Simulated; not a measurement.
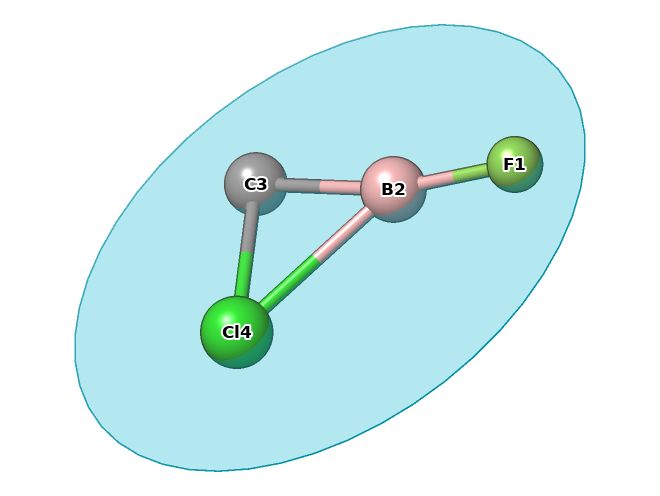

A disc through the centre of mass is drawn in. Depth is shown by fading: the farther an atom, the more it takes the colour of the background. Charge +1, singlet. The geometry was computed by an optimisation with PBE0-D4/def2-TZVP. No frequency run is at hand to confirm it as a minimum.

Question: Is the plane of the disc a mirror plane of the structure?

Answer: Yes. The reflection leaves F1, B2, C3, Cl4 in place. The point group is Cs.

Run time: the PBE0-D4/def2-TZVP run behind this (4 atoms in its input) took 4.7 s of wall time on 2 threads of AMD EPYC 9R45. The host was shared with other jobs. The program was a development build.
